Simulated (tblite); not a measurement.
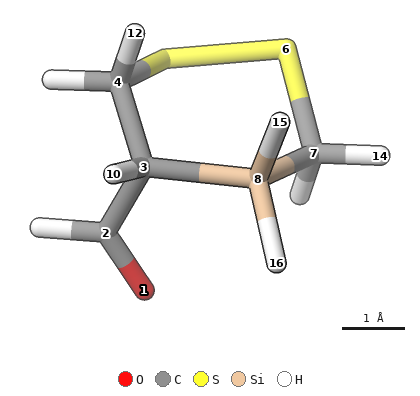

Figure 1. The structure as given in the input (stick view, seen at a tilt; atoms are numbered from 1 in the order of the input).

# Run report: C₄H₈OS₂Si, geometry relaxation (part 1 of 2)

The run: geometry relaxation of C₄H₈OS₂Si. Method and program: GFN2-xTB geometry optimisation, gas phase (tblite 0.8.0).

It belongs to a series of runs on one base structure; here: S inserted into a C-S bond.

What the program printed
```
step      E/eV     max force
  0    -677.80461    2.885
  1    -677.86713    3.711
  2    -677.94423    0.483
  3    -677.95481    0.326
  4    -677.97672    0.273
  5    -677.98652    0.270
  6    -678.00283    0.243
  7    -678.00988    0.178
  8    -678.01453    0.156
  9    -678.01778    0.173
 10    -678.02115    0.134
 11    -678.02387    0.123
 12    -678.02638    0.153
 13    -678.02902    0.154
 14    -678.03202    0.189
 15    -678.03486    0.155
 16    -678.03695    0.109
 17    -678.03835    0.111
 18    -678.03952    0.083
 19    -678.04068    0.084
 20    -678.04175    0.081
 21    -678.04278    0.096
 22    -678.04391    0.094
 23    -678.04514    0.105
 24    -678.04622    0.084
 25    -678.04698    0.075
 26    -678.04754    0.059
 27    -678.04804    0.063
 28    -678.04850    0.057
 29    -678.04893    0.058
 30    -678.04931    0.053
 31    -678.04966    0.051
 32    -678.04999    0.047
 33    -678.05029    0.048
 34    -678.05060    0.056
 35    -678.05096    0.053
 36    -678.05138    0.064
 37    -678.05192    0.065
 38    -678.05262    0.089
 39    -678.05354    0.108
 40    -678.05461    0.105
 41    -678.05563    0.085
 42    -678.05643    0.065
 43    -678.05700    0.059
 44    -678.05744    0.049
 45    -678.05779    0.048
 46    -678.05790    0.079
 47    -678.05831    0.063
 48    -678.05854    0.068
 49    -678.05905    0.047
 50    -678.05927    0.052
 51    -678.05970    0.053
 52    -678.06001    0.046
 53    -678.06030    0.040
 54    -678.06052    0.039
 55    -678.06083    0.044
 56    -678.06119    0.037
 57    -678.06152    0.036
 58    -678.06172    0.033
 59    -678.06184    0.034
 60    -678.06194    0.031
 61    -678.06204    0.023
 62    -678.06214    0.033
 63    -678.06220    0.023
 64    -678.06226    0.019
 65    -678.06230    0.022
 66    -678.06236    0.032
 67    -678.06244    0.037
 68    -678.06258    0.044
 69    -678.06282    0.047
 70    -678.06316    0.060
 71    -678.06352    0.045
 72    -678.06382    0.079
 73    -678.06391    0.118
 74    -678.06431    0.084
 75    -678.06469    0.083
 76    -678.06572    0.199
 77    -678.06635    0.067
 78    -678.06710    0.251
 79    -678.06793    0.136
 80    -678.06876    0.167
 81    -678.06966    0.061
 82    -678.07087    0.208
 83    -678.07235    0.142
 84    -678.07329    0.185
 85    -678.07418    0.075
 86    -678.07488    0.189
 87    -678.07584    0.201
 88    -678.07737    0.103
 89    -678.07649    0.986
 90    -678.08071    0.189
 91    -678.08194    0.138
 92    -678.08298    0.406
 93    -678.08406    0.205
 94    -678.08569    0.058
 95    -678.08852    0.071
 96    -678.08961    0.400
 97    -678.09183    0.172
 98    -678.09308    0.159
 99    -678.09463    0.297
100    -678.09637    0.080
101    -678.09734    0.096
102    -678.09867    0.064
103    -678.09901    0.053
104    -678.09946    0.033
105    -678.09971    0.030
106    -678.09999    0.042
107    -678.10016    0.045
108    -678.10036    0.033
109    -678.10056    0.030
110    -678.10076    0.028
111    -678.10095    0.044
112    -678.10117    0.052
113    -678.10143    0.040
114    -678.10164    0.025
115    -678.10176    0.023
116    -678.10181    0.021
117    -678.10186    0.029
118    -678.10194    0.029
119    -678.10203    0.032
120    -678.10208    0.018
121    -678.10211    0.022
122    -678.10213    0.014
123    -678.10217    0.019
124    -678.10223    0.020
125    -678.10228    0.025
126    -678.10232    0.024
127    -678.10235    0.024
128    -678.10238    0.021
129    -678.10241    0.018
130    -678.10243    0.015
131    -678.10245    0.014
132    -678.10247    0.016
133    -678.10249    0.017
134    -678.10252    0.012
135    -678.10253    0.008
```

Trajectory as extended XYZ (Å, eV, eV/Å), 14 of the 136 frames kept, from step=0 to step=135
```
16
Properties=species:S:1:pos:R:3:forces:R:3 step=0 energy=-677.80461
O    -1.3090   -1.8745   -1.0234   -0.6130   2.5690   0.4890
C    -1.6371   -0.7001   -0.8242    1.3840  -2.4860   0.4770
C    -0.9741    0.1976    0.2169   -1.0370   0.4420  -0.8760
C    -0.5913    1.5327   -0.4753   -0.3480  -0.1760   0.7680
S     0.7477    1.3399   -1.6964    0.2070  -0.2680   0.1360
S     2.3470    0.8447   -0.5078   -0.0740   0.2820  -0.2090
C     1.8889   -0.8063    0.1097    0.6120  -0.5850  -0.0590
Si    0.4093   -0.6050    1.2169   -0.5050  -0.6760   1.3200
H    -2.4668   -0.2586   -1.3740   -0.1540   0.2380  -0.2070
H    -1.7844    0.4265    0.9384    0.1760   0.0630  -0.2990
H    -1.4572    1.9387   -1.0008    0.1220  -0.0330  -0.2150
H    -0.2901    2.2743    0.2725    0.1140  -0.1400  -0.0860
H     1.7000   -1.4810   -0.7195    0.0790   0.0510  -0.1970
H     2.7376   -1.2105    0.6782   -0.0950   0.3390  -0.3140
H     0.7162    0.2896    2.3648   -0.0110  -0.0620  -0.3560
H    -0.0443   -1.8993    1.8125    0.1440   0.4410  -0.3710
16
Properties=species:S:1:pos:R:3:forces:R:3 step=10 energy=-678.02115
O    -1.2616   -1.8389   -0.9445    0.0410   0.0600   0.0840
C    -1.6081   -0.7029   -0.7806   -0.0330  -0.0330   0.0340
C    -1.0322    0.2250    0.2426    0.0380  -0.0540   0.0160
C    -0.6060    1.5230   -0.4392   -0.0720  -0.0210   0.0390
S     0.7276    1.2562   -1.6736   -0.0080  -0.0210   0.0470
S     2.3211    0.8476   -0.4925    0.0010   0.1140  -0.0700
C     1.8911   -0.8270    0.1047   -0.0600  -0.0360   0.0480
Si    0.3736   -0.6453    1.2416   -0.0850   0.0450  -0.0240
H    -2.4145   -0.2479   -1.3928    0.0570  -0.0570  -0.0730
H    -1.8615    0.4732    0.9209    0.0980   0.0150  -0.0220
H    -1.4178    1.9442   -1.0336   -0.0420   0.0490   0.0430
H    -0.2695    2.2538    0.2941    0.0660   0.0360  -0.0500
H     1.7268   -1.4671   -0.7576    0.0080  -0.0060  -0.0290
H     2.7800   -1.1637    0.6284   -0.0110  -0.0580   0.0520
H     0.7214    0.3085    2.3070    0.0130  -0.0540  -0.0320
H    -0.0779   -1.9298    1.7637   -0.0110   0.0210  -0.0620
16
Properties=species:S:1:pos:R:3:forces:R:3 step=21 energy=-678.04278
O    -1.2177   -1.8471   -0.8394    0.0240  -0.0150   0.0300
C    -1.5810   -0.7061   -0.7615   -0.0310  -0.0210   0.0400
C    -1.0428    0.2524    0.2516    0.0060  -0.0090  -0.0250
C    -0.6200    1.5454   -0.4351    0.0320  -0.0220   0.0070
S     0.6960    1.2306   -1.6859   -0.0760   0.0480   0.0340
S     2.2944    0.8543   -0.5024    0.0010  -0.0010  -0.0120
C     1.8766   -0.8292    0.0988    0.0080   0.0340  -0.0260
Si    0.3522   -0.6514    1.2241    0.0110  -0.0030  -0.0200
H    -2.3428   -0.3008   -1.4555    0.0350   0.0350  -0.0190
H    -1.8595    0.4972    0.9426    0.0050  -0.0090  -0.0620
H    -1.4440    1.9899   -0.9974    0.0610   0.0060   0.0180
H    -0.2273    2.2663    0.2813   -0.0270   0.0140  -0.0290
H     1.7382   -1.4576   -0.7773   -0.0140  -0.0410   0.0530
H     2.7516   -1.1680    0.6475   -0.0200   0.0130  -0.0480
H     0.7342    0.2770    2.2964   -0.0060  -0.0250   0.0330
H    -0.1155   -1.9437    1.7010   -0.0110  -0.0030   0.0240
16
Properties=species:S:1:pos:R:3:forces:R:3 step=31 energy=-678.04966
O    -1.2149   -1.8649   -0.7818    0.0030   0.0130   0.0040
C    -1.5556   -0.7138   -0.7565   -0.0260   0.0070  -0.0060
C    -1.0359    0.2611    0.2492   -0.0070  -0.0010  -0.0150
C    -0.6199    1.5606   -0.4282    0.0120  -0.0140  -0.0120
S     0.6753    1.2571   -1.6970   -0.0160  -0.0080  -0.0050
S     2.2853    0.8498   -0.5402   -0.0120  -0.0480   0.0120
C     1.8621   -0.8248    0.0877    0.0070   0.0220  -0.0130
Si    0.3465   -0.6552    1.2275    0.0270  -0.0130   0.0230
H    -2.2795   -0.3141   -1.4920    0.0270   0.0200  -0.0310
H    -1.8667    0.4976    0.9241    0.0020  -0.0170   0.0090
H    -1.4450    2.0112   -0.9834    0.0110  -0.0030   0.0290
H    -0.2227    2.2801    0.2873   -0.0240  -0.0130  -0.0070
H     1.7164   -1.4813   -0.7663   -0.0080   0.0210  -0.0060
H     2.7468   -1.1481    0.6289   -0.0100  -0.0060  -0.0020
H     0.7305    0.2390    2.3256    0.0020   0.0320   0.0160
H    -0.1305   -1.9453    1.7037    0.0110   0.0080   0.0040
16
Properties=species:S:1:pos:R:3:forces:R:3 step=42 energy=-678.05643
O    -1.2572   -1.8870   -0.7489   -0.0240   0.0560   0.0220
C    -1.5162   -0.7142   -0.7739   -0.0190  -0.0190  -0.0200
C    -1.0346    0.2541    0.2583   -0.0040  -0.0250   0.0010
C    -0.6282    1.5602   -0.4077   -0.0200  -0.0090   0.0080
S     0.6326    1.2433   -1.7052    0.0430   0.0290  -0.0030
S     2.2693    0.8376   -0.5829   -0.0330  -0.0450   0.0190
C     1.8379   -0.8216    0.0786    0.0030   0.0020   0.0040
Si    0.3512   -0.6366    1.2573    0.0410  -0.0330  -0.0040
H    -2.1188   -0.2771   -1.5953    0.0270  -0.0180   0.0200
H    -1.8734    0.4629    0.9318   -0.0240  -0.0180  -0.0260
H    -1.4599    2.0177   -0.9454   -0.0130   0.0160   0.0220
H    -0.2183    2.2726    0.3067    0.0140   0.0060  -0.0170
H     1.6554   -1.4809   -0.7673   -0.0120   0.0190   0.0130
H     2.7324   -1.1608    0.5924    0.0070   0.0140   0.0090
H     0.7257    0.2716    2.3504    0.0080  -0.0030  -0.0500
H    -0.1055   -1.9328    1.7397    0.0050   0.0300   0.0020
16
Properties=species:S:1:pos:R:3:forces:R:3 step=52 energy=-678.06001
O    -1.3067   -1.9040   -0.7167   -0.0230   0.0400  -0.0020
C    -1.4964   -0.7196   -0.7855   -0.0090  -0.0190  -0.0070
C    -1.0354    0.2472    0.2559    0.0060  -0.0160   0.0080
C    -0.6350    1.5634   -0.3940   -0.0120  -0.0030   0.0240
S     0.6187    1.2586   -1.7028    0.0130  -0.0050   0.0030
S     2.2550    0.8305   -0.5865   -0.0100   0.0100  -0.0150
C     1.8262   -0.8275    0.0741   -0.0120  -0.0130   0.0050
Si    0.3525   -0.6328    1.2658    0.0200   0.0110  -0.0140
H    -2.0164   -0.2678   -1.6533    0.0110  -0.0380  -0.0010
H    -1.8894    0.4288    0.9187    0.0180   0.0140  -0.0030
H    -1.4756    2.0330   -0.9062    0.0140   0.0040  -0.0300
H    -0.2071    2.2684    0.3165   -0.0110  -0.0100   0.0430
H     1.6254   -1.4855   -0.7682    0.0200   0.0090  -0.0050
H     2.7283   -1.1669    0.5754   -0.0170  -0.0010  -0.0030
H     0.7438    0.3055    2.3253   -0.0030  -0.0110  -0.0070
H    -0.0957   -1.9224    1.7702   -0.0040   0.0260   0.0040
16
Properties=species:S:1:pos:R:3:forces:R:3 step=62 energy=-678.06214
O    -1.3600   -1.9186   -0.6887   -0.0150  -0.0250   0.0040
C    -1.4922   -0.7293   -0.7938    0.0090   0.0250   0.0200
C    -1.0403    0.2403    0.2483    0.0180  -0.0020   0.0200
C    -0.6392    1.5653   -0.3805   -0.0050  -0.0060   0.0070
S     0.6157    1.2780   -1.6927    0.0040   0.0040   0.0030
S     2.2540    0.8287   -0.5899    0.0100   0.0080   0.0010
C     1.8213   -0.8321    0.0634   -0.0110  -0.0050   0.0100
Si    0.3551   -0.6246    1.2617    0.0050   0.0020   0.0000
H    -1.9443   -0.2797   -1.6983   -0.0070  -0.0020  -0.0150
H    -1.8927    0.4115    0.9153    0.0060   0.0010  -0.0050
H    -1.4740    2.0466   -0.8910   -0.0030  -0.0010  -0.0140
H    -0.2158    2.2542    0.3493   -0.0020   0.0000  -0.0080
H     1.6197   -1.4874   -0.7808    0.0110   0.0090   0.0030
H     2.7216   -1.1744    0.5661   -0.0090  -0.0020  -0.0160
H     0.7594    0.3291    2.3018   -0.0080   0.0000   0.0000
H    -0.0959   -1.8987    1.7985   -0.0020  -0.0060  -0.0080
16
Properties=species:S:1:pos:R:3:forces:R:3 step=73 energy=-678.06391
O    -1.4706   -1.9312   -0.6244   -0.0230  -0.1150   0.0100
C    -1.4971   -0.7413   -0.7813    0.0200   0.0880   0.0040
C    -1.0316    0.2349    0.2460    0.0060   0.0210   0.0040
C    -0.6378    1.5635   -0.3784   -0.0080  -0.0070  -0.0410
S     0.6365    1.3063   -1.6793   -0.0120  -0.0140   0.0210
S     2.2669    0.8462   -0.5701    0.0120  -0.0260   0.0350
C     1.8241   -0.8273    0.0543   -0.0020   0.0440  -0.0120
Si    0.3649   -0.6222    1.2608   -0.0010  -0.0160   0.0290
H    -1.8563   -0.2976   -1.7284   -0.0110   0.0200  -0.0480
H    -1.8763    0.3998    0.9231   -0.0060   0.0230   0.0130
H    -1.4730    2.0237   -0.9076   -0.0040   0.0380   0.0150
H    -0.2376    2.2631    0.3559   -0.0260  -0.0320  -0.0340
H     1.6079   -1.4554   -0.8070    0.0060  -0.0110   0.0190
H     2.7224   -1.1957    0.5411    0.0020   0.0150  -0.0150
H     0.7467    0.3411    2.3010    0.0240  -0.0290  -0.0030
H    -0.0967   -1.8990    1.7830    0.0240   0.0010   0.0020
```

The GFN2-xTB geometry optimisation behind this (16 atoms in its input) took 0.99 s of wall time on one thread of Intel Xeon 6975P-C, with a peak memory of 0.18 GiB. The host was shared with other jobs.
